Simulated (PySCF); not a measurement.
## Geometry relaxation, with input and output: C$_{5}$H$_{4}$Cl$_{3}$FHf

The run: geometry relaxation of C$_{5}$H$_{4}$Cl$_{3}$FHf (Hf(C5H4F)Cl3). Method and program: PBE0-D3(BJ)/def2-SVP geometry optimisation, gas phase (PySCF 2.14.0).

It belongs to a series of runs on one base structure; here: ring: Cp to C5H4F.

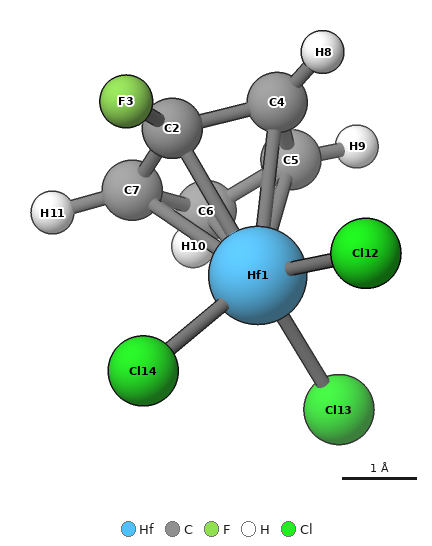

Fig. 1: The input geometry (ball-and-stick view, seen at an oblique angle; atoms are numbered from 1 in the order of the input). Sticks mark near contacts.

### The input
```
{"job": {"xc": "PBE0", "basis": "def2-SVP", "d3": "d3bj", "grid": 1, "maxiter": 30, "shake": 0.03, "kind": "geom"}, "charge": 0, "multiplicity": 1}
Hf     0.064700    -0.092370    -1.295820
C      0.434910    -1.066310     0.783880
F      0.920660    -2.300490     0.649440
C      1.301360     0.147930     0.785720
C      0.250170     1.183700     0.796810
C     -1.053160     0.664190     0.826750
C     -0.900990    -0.771950     0.798230
H      2.320630     0.230430     0.887990
H      0.493550     2.262840     1.034650
H     -1.967580     1.192550     1.011800
H     -1.751150    -1.497980     0.935190
Cl     1.989950    -0.043380    -2.388930
Cl    -1.057540     1.749470    -2.412580
Cl    -1.064960    -1.702460    -2.369890
```

The first line tells a small driver script what to run in PySCF; the rest is the geometry in Å.

Launched with:
```bash
OMP_NUM_THREADS=1 python <driver script> task.json out
```

### Log
```
step   0  E = -1720.20841918  max force = 0.135459
step   1  E = -1720.24563373  max force = 0.026200
step   2  E = -1720.25078671  max force = 0.012080
step   3  E = -1720.25465424  max force = 0.007932
step   4  E = -1720.25625936  max force = 0.006934
step   5  E = -1720.25656143  max force = 0.003762
step   6  E = -1720.25672436  max force = 0.001865
step   7  E = -1720.25676851  max force = 0.001935
step   8  E = -1720.25679656  max force = 0.001296
step   9  E = -1720.25679978  max force = 0.000703
step  10  E = -1720.25681252  max force = 0.000534
step  11  E = -1720.25682482  max force = 0.000359
optimisation converged
```

### Trajectory as extended XYZ (Å, eV, eV/Å), 8 of the 12 frames kept, from step=0 to step=11
```
14
Properties=species:S:1:pos:R:3:forces:R:3 step=0 energy=-46809.25533
Hf    0.0647   -0.0924   -1.2958   -2.2099   3.0735  -1.3024
C     0.4349   -1.0663    0.7839    3.5759   0.5190   1.0603
F     0.9207   -2.3005    0.6494   -0.0554   0.0229   0.1680
C     1.3014    0.1479    0.7857   -6.9656  -1.1292   0.0601
C     0.2502    1.1837    0.7968    2.0986   1.2512   1.6110
C    -1.0532    0.6642    0.8267    1.6244  -1.7500   0.3264
C    -0.9010   -0.7720    0.7982   -2.8728   0.1968   1.0066
H     2.3206    0.2304    0.8880    2.5553   0.2014  -0.0083
H     0.4935    2.2628    1.0347   -0.3100  -1.0821  -0.8456
H    -1.9676    1.1925    1.0118   -0.5043   0.4094  -0.3195
H    -1.7511   -1.4980    0.9352    1.0213   0.6130  -0.5171
Cl    1.9900   -0.0434   -2.3889    2.7122  -0.0205  -1.1572
Cl   -1.0575    1.7495   -2.4126    0.3731  -0.3853   0.6270
Cl   -1.0650   -1.7025   -2.3699   -1.0428  -1.9201  -0.7094
14
Properties=species:S:1:pos:R:3:forces:R:3 step=2 energy=-46810.40821
Hf    0.0583   -0.0519   -1.3662   -0.1065   0.2127  -0.6212
C     0.4443   -1.0510    0.8763   -0.1189  -0.5881  -0.1921
F     0.9781   -2.2650    0.8172   -0.1187   0.0359   0.1652
C     1.1849    0.1378    0.8288    0.3615   0.1497   0.3520
C     0.2302    1.1874    0.8270   -0.0209   0.2190   0.1950
C    -1.0700    0.6437    0.8134    0.2380  -0.2210   0.2200
C    -0.9399   -0.7702    0.8218    0.0301  -0.0808   0.0799
H     2.2746    0.2222    0.9083   -0.2784   0.0109  -0.1622
H     0.4682    2.2370    0.9461    0.0476   0.2885  -0.3073
H    -2.0102    1.1940    0.8911    0.1229  -0.0098  -0.2568
H    -1.7491   -1.4891    0.8756   -0.0840  -0.1954  -0.1485
Cl    2.2001    0.0064   -2.3972   -0.2105  -0.0699   0.3490
Cl   -1.0036    1.7773   -2.3527   -0.0627   0.2024  -0.0243
Cl   -1.0853   -1.8225   -2.4464    0.2007   0.0458   0.3513
14
Properties=species:S:1:pos:R:3:forces:R:3 step=3 energy=-46810.51345
Hf    0.0805   -0.0471   -1.3626   -0.1276   0.3705  -0.0193
C     0.4293   -1.0528    0.9152   -0.4075  -0.1272  -0.3123
F     0.9710   -2.2598    0.9083   -0.1050  -0.0446   0.1272
C     1.1635    0.1446    0.8681    0.1770   0.1242   0.2012
C     0.2082    1.1957    0.8066   -0.1367   0.1049   0.1028
C    -1.0941    0.6389    0.7736    0.4079  -0.1326   0.0295
C    -0.9628   -0.7747    0.8054    0.3050  -0.1963   0.1057
H     2.2522    0.2329    0.9285   -0.2141   0.0096  -0.0482
H     0.4395    2.2591    0.8332    0.0180   0.0347  -0.1492
H    -2.0330    1.1934    0.7552    0.0711  -0.0219  -0.1334
H    -1.7671   -1.5091    0.8012    0.0430  -0.0179  -0.0362
Cl    2.2614   -0.0027   -2.2556   -0.0127  -0.0751   0.1313
Cl   -0.9612    1.7990   -2.3561   -0.0451   0.1062  -0.0760
Cl   -1.0068   -1.8612   -2.3778    0.0267  -0.1344   0.0770
14
Properties=species:S:1:pos:R:3:forces:R:3 step=5 energy=-46810.56535
Hf    0.0991   -0.0238   -1.3554   -0.1167   0.1934   0.0955
C     0.4000   -1.0532    0.9365   -0.0386   0.0323  -0.1028
F     0.9257   -2.2633    0.9937    0.0010  -0.0193   0.0533
C     1.1381    0.1495    0.9170   -0.0255  -0.0186  -0.0301
C     0.1910    1.2028    0.7957    0.0076  -0.0475   0.0115
C    -1.1020    0.6343    0.7218    0.0248   0.0176  -0.0381
C    -0.9781   -0.7776    0.7856    0.0756  -0.0647   0.0008
H     2.2204    0.2367    0.9790    0.0187   0.0027   0.0436
H     0.4217    2.2670    0.7445    0.0160  -0.0249   0.0144
H    -2.0321    1.1882    0.6048   -0.0160  -0.0097   0.0005
H    -1.7732   -1.5198    0.7371    0.0022   0.0246   0.0263
Cl    2.3236   -0.0216   -2.1165    0.0428  -0.0264  -0.0304
Cl   -0.9156    1.8351   -2.3782    0.0013  -0.0225  -0.0336
Cl   -0.9379   -1.8982   -2.3224    0.0067  -0.0368  -0.0109
14
Properties=species:S:1:pos:R:3:forces:R:3 step=6 energy=-46810.56978
Hf    0.0911   -0.0052   -1.3557   -0.0240   0.0747  -0.0238
C     0.3998   -1.0590    0.9245    0.0959  -0.0713   0.0203
F     0.9210   -2.2715    0.9879    0.0030   0.0236   0.0144
C     1.1405    0.1420    0.9185   -0.0153  -0.0184  -0.0441
C     0.1955    1.1970    0.8051    0.0342  -0.0263  -0.0070
C    -1.0976    0.6310    0.7222   -0.0406  -0.0127   0.0128
C    -0.9744   -0.7823    0.7813   -0.0599   0.0323  -0.0393
H     2.2224    0.2268    0.9895    0.0181   0.0013   0.0226
H     0.4306    2.2603    0.7623    0.0059  -0.0058   0.0102
H    -2.0288    1.1839    0.6068   -0.0024  -0.0037   0.0110
H    -1.7708   -1.5223    0.7350   -0.0110   0.0064   0.0063
Cl    2.3176   -0.0144   -2.1269   -0.0313  -0.0069   0.0100
Cl   -0.9245    1.8534   -2.3779    0.0020  -0.0185  -0.0149
Cl   -0.9421   -1.8835   -2.3294    0.0255   0.0254   0.0216
14
Properties=species:S:1:pos:R:3:forces:R:3 step=8 energy=-46810.57175
Hf    0.0729    0.0397   -1.3587    0.0330  -0.0132  -0.0619
C     0.4057   -1.0820    0.8953    0.0302  -0.0357   0.0666
F     0.9226   -2.2959    0.9468   -0.0070   0.0192  -0.0329
C     1.1498    0.1160    0.9096    0.0102  -0.0217  -0.0015
C     0.2087    1.1767    0.8287    0.0027   0.0079  -0.0060
C    -1.0887    0.6186    0.7433   -0.0058  -0.0141   0.0253
C    -0.9693   -0.7961    0.7681   -0.0374   0.0270  -0.0093
H     2.2322    0.1957    0.9893   -0.0069  -0.0011  -0.0159
H     0.4515    2.2390    0.8136   -0.0081   0.0021   0.0034
H    -2.0208    1.1747    0.6518    0.0081   0.0073   0.0055
H    -1.7715   -1.5297    0.7191   -0.0002  -0.0040  -0.0112
Cl    2.2920    0.0226   -2.1492   -0.0210   0.0140   0.0186
Cl   -0.9490    1.9044   -2.3609   -0.0019   0.0017  -0.0018
Cl   -0.9556   -1.8276   -2.3536    0.0042   0.0105   0.0210
14
Properties=species:S:1:pos:R:3:forces:R:3 step=9 energy=-46810.57183
Hf    0.0685    0.0535   -1.3597    0.0232  -0.0161  -0.0256
C     0.4067   -1.0907    0.8860   -0.0191   0.0072   0.0361
F     0.9216   -2.3051    0.9253   -0.0047  -0.0015  -0.0295
C     1.1527    0.1058    0.9055    0.0111  -0.0148   0.0143
C     0.2135    1.1693    0.8372   -0.0071   0.0043  -0.0018
C    -1.0857    0.6145    0.7533    0.0088   0.0002   0.0072
C    -0.9691   -0.8002    0.7637   -0.0014   0.0019   0.0092
H     2.2354    0.1833    0.9834   -0.0065  -0.0025  -0.0186
H     0.4580    2.2312    0.8316   -0.0053   0.0029   0.0032
H    -2.0168    1.1735    0.6715    0.0059   0.0073   0.0018
H    -1.7732   -1.5314    0.7109    0.0026  -0.0038  -0.0098
Cl    2.2849    0.0386   -2.1528    0.0015   0.0138   0.0067
Cl   -0.9546    1.9221   -2.3522   -0.0052   0.0088  -0.0037
Cl   -0.9611   -1.8082   -2.3606   -0.0038  -0.0078   0.0103
14
Properties=species:S:1:pos:R:3:forces:R:3 step=11 energy=-46810.57251
Hf    0.0688    0.0586   -1.3595    0.0010  -0.0002   0.0081
C     0.4037   -1.0953    0.8815   -0.0185   0.0128   0.0002
F     0.9152   -2.3114    0.9063    0.0003  -0.0099  -0.0076
C     1.1534    0.0987    0.9045   -0.0043  -0.0001   0.0113
C     0.2166    1.1655    0.8427    0.0036  -0.0037  -0.0045
C    -1.0838    0.6145    0.7588    0.0023   0.0033  -0.0069
C    -0.9714   -0.8005    0.7617    0.0031  -0.0006   0.0091
H     2.2365    0.1732    0.9767    0.0033  -0.0035  -0.0072
H     0.4623    2.2272    0.8419    0.0019  -0.0010   0.0042
H    -2.0130    1.1774    0.6812    0.0017   0.0040   0.0022
H    -1.7768   -1.5300    0.7036    0.0003   0.0006  -0.0038
Cl    2.2859    0.0478   -2.1493    0.0066   0.0073  -0.0041
Cl   -0.9521    1.9318   -2.3473   -0.0039  -0.0011  -0.0006
Cl   -0.9648   -1.8013   -2.3596    0.0026  -0.0081  -0.0002
```

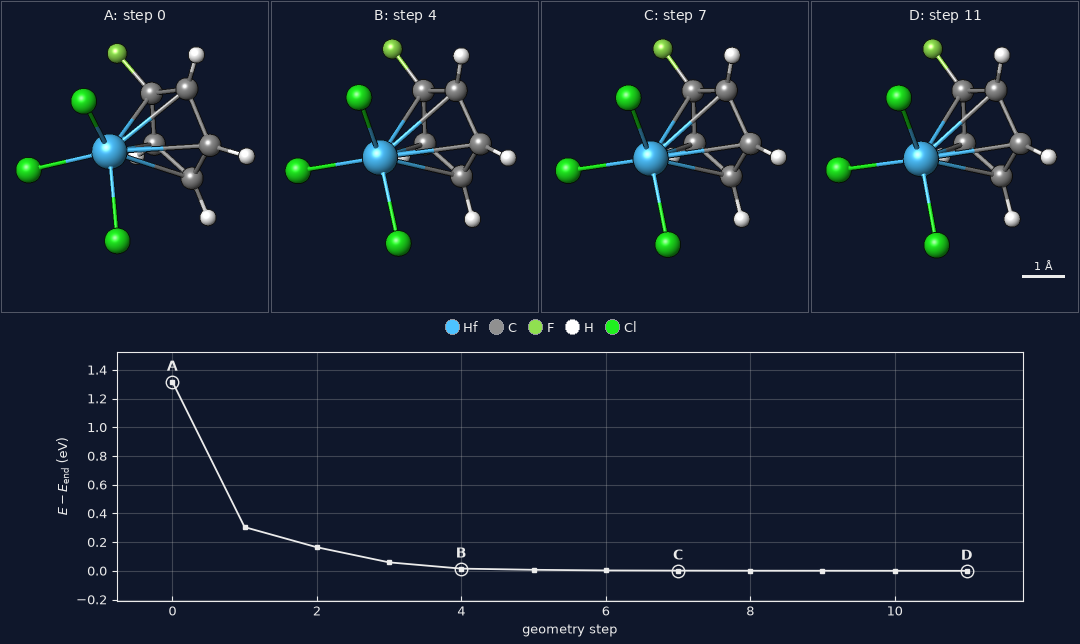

Fig. 2: Frames of the relaxation (ball-and-stick view, seen at a tilt) above the curves, on which the letters mark them (steps are counted from 0).

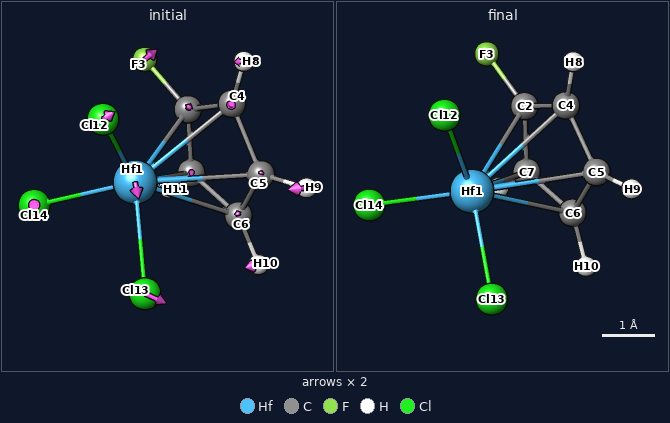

Fig. 3: Before (left) and after (right) the relaxation, at one scale (ball-and-stick view, seen at a tilt). The pink arrows give the displacements, magnified 2 times. The energy falls by 1.317 eV in 11 geometry steps. The largest force component goes from 7 to 0.018 eV/Å. Cl13 moves most after the best rigid fit: 0.25 Å. Largest moves by element: Cl 0.25 Å, H 0.23 Å, Hf 0.19 Å, F 0.19 Å, C 0.10 Å. Among the contacts that change: Hf1–C2 2.326 → 2.543 Å, Hf1–Cl12 2.214 → 2.354 Å, Hf1–Cl14 2.241 → 2.351 Å, Hf1–C7 2.404 → 2.514 Å. Among the angles that change: Hf1–C5–H9 133.7° → 116.7°, Hf1–C6–H10 132.3° → 116.9°, Hf1–C2–F3 110.8° → 119.1°. (Atoms are counted from 1 in the order of the input.)

### Summary

```tsv
quantity	value
outcome	converged
total energy	−1720.256825 hartree
dipole moment	4.05 D
point group	C1
hardware	1 CPU thread, shared host
wall time	6.1 min
peak memory	0.89 GiB
```

Hardware used: one thread of Arm Neoverse V2. The machine was shared with other jobs.
